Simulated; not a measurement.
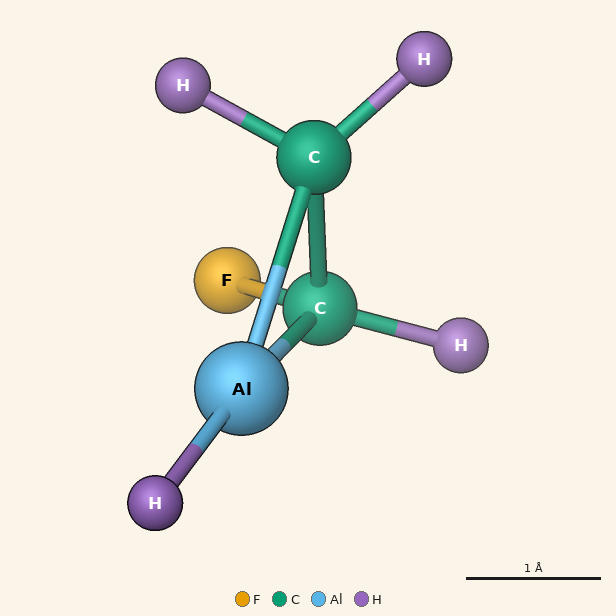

Distant atoms are faded towards the background colour. The geometry was computed by an optimisation with PBE-D4/def2-SVP. No frequency run is at hand to confirm it as a minimum. Masses are those of the most abundant isotopes; constants are for the rigid equilibrium geometry.

Classify the rotor and give the rotational constants (MHz).

Answer. An asymmetric top (C1): A = 12887, B = 4104, C = 3417 MHz. Ray's parameter κ is −0.86, close to the prolate limit.

Run time: the calculation behind this (8 atoms in its input) needed 11 s of wall time on 2 threads of Arm Neoverse V2. The host was shared, so the time is rough. The program was a development build.
